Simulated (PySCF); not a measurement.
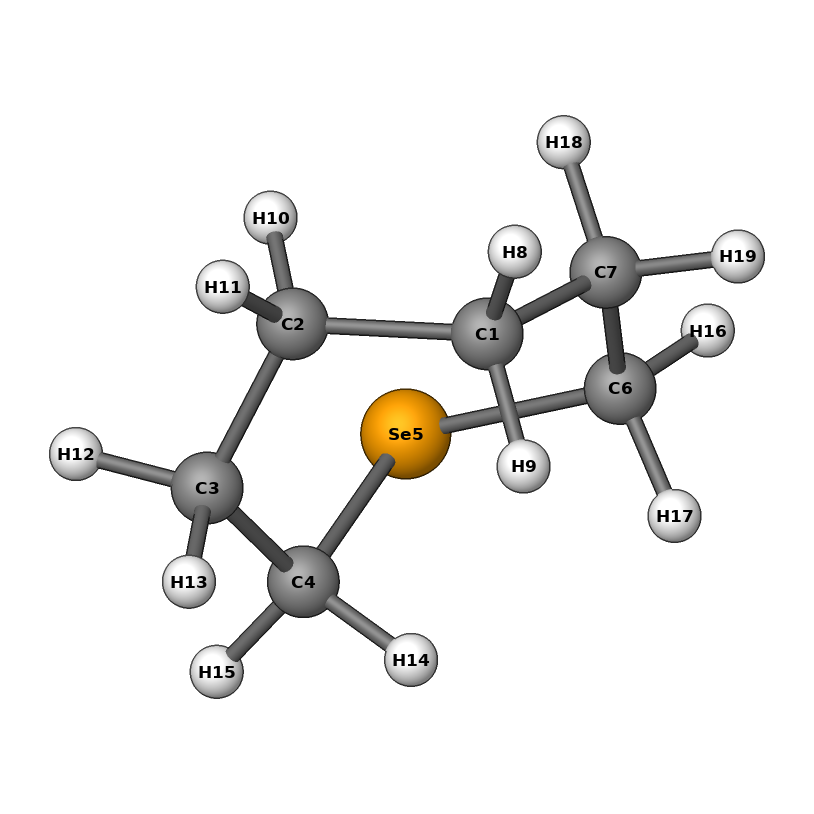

The questions are on isotropic NMR shieldings of the H atoms. Computed geometry: PBE0-D3(BJ)/def2-SVP optimisation. No frequency run is at hand to confirm it as a minimum. Level of theory: GIAO PBE0/pcSseg-1 NMR shielding, non-relativistic, IEF-PCM cyclohexane (PySCF 2.14.0).

Q: Which H atom is the most shielded (lowest chemical shift)?

A: H9 (30.23 ppm).

Q: Which H atom is the least shielded (highest chemical shift)?

A: H15 (28.51 ppm).

Q: How wide is the range of H shifts?

A: 1.72 ppm.

Give the isotropic NMR shieldings of the H atoms atom by atom.

| atom | σ (ppm) |
| --- | --- |
| H8 | 29.57 |
| H9 | 30.23 |
| H10 | 29.29 |
| H11 | 29.57 |
| H12 | 29.63 |
| H13 | 29.55 |
| H14 | 28.93 |
| H15 | 28.51 |
| H16 | 28.76 |
| H17 | 29.07 |
| H18 | 29.83 |
| H19 | 29.18 |

The PBE0/pcSseg-1 NMR shielding run behind this (19 atoms in its input) took 34 s of wall time on one thread of Arm Neoverse V1, with a peak memory of 1.1 GiB. The host was shared, so the time is rough.
